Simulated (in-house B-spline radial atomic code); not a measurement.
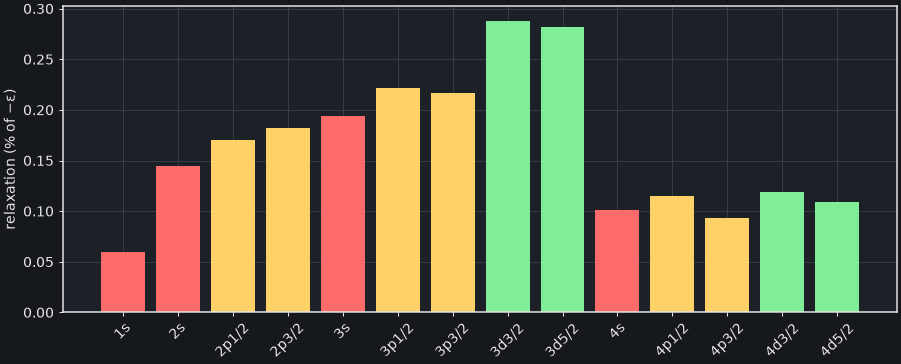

No⁴⁵⁺ (Z = 102, 57 electrons); electrons: [Kr] 4d10 4f11 (open shells shared over both j by 2j + 1). Theory: Dirac-Hartree-Fock, average of configuration, Fermi nucleus, basis-set limit (computed with an in-house B-spline radial code). One electron is taken from each of the shells shown in turn, and the ion is relaxed; bars are coloured by l. The plot shows the relaxation energy, Koopmans' value −ε less the difference of self-consistent energies, as a share of −ε.

**Read the relaxation energies.**

Among the shells shown the largest bar is that of 3d3/2. 1s: −ε = 152.2 keV, relaxed 152.1 keV, relaxation 90.6 eV (0.059 %); 2s: −ε = 31.29 keV, relaxed 31.24 keV, relaxation 45.1 eV (0.14 %); 2p1/2: −ε = 30.33 keV, relaxed 30.28 keV, relaxation 51.7 eV (0.17 %); 2p3/2: −ε = 23.83 keV, relaxed 23.79 keV, relaxation 43.4 eV (0.18 %); 3s: −ε = 9548 eV, relaxed 9529 eV, relaxation 18.5 eV (0.19 %); 3p1/2: −ε = 9109 eV, relaxed 9088 eV, relaxation 20.2 eV (0.22 %); 3p3/2: −ε = 7547 eV, relaxed 7531 eV, relaxation 16.3 eV (0.22 %); 3d3/2: −ε = 6877 eV, relaxed 6857 eV, relaxation 19.8 eV (0.29 %).

Run times: 15 timed runs behind this took 0.58 to 0.87 s of wall time each (median 0.59 s), on one thread (processor not recorded).
